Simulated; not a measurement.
# Rb on the V(100) surface

Rb atoms on one face of a V(100) slab of five planes, one for every four atoms of the outermost plane. The atoms were relaxed with PBE with D3(BJ) dispersion. Deeper planes are drawn paler.

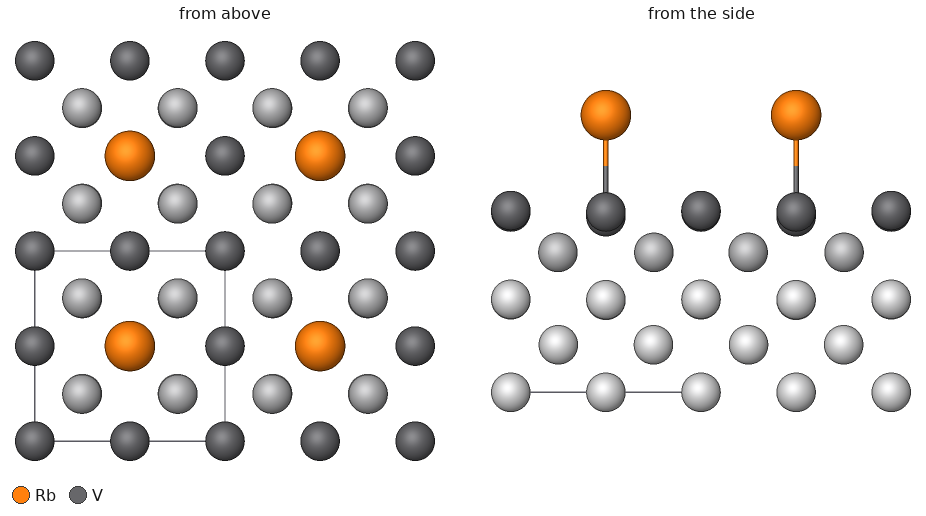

Each Rb sits on top of one atom, 3.10 Å above the outermost plane of V, with Rb–V distances of 3.22 Å. Whether another site would be lower in energy isn't told by this run.

Cost of the run (relaxation of atoms and DOS, PBE-D3(BJ), RbV20, 21 atoms, k-mesh 5×5×1, cutoff 420 eV): 15 min of wall time on 4 threads of Arm Neoverse N1, shared host.
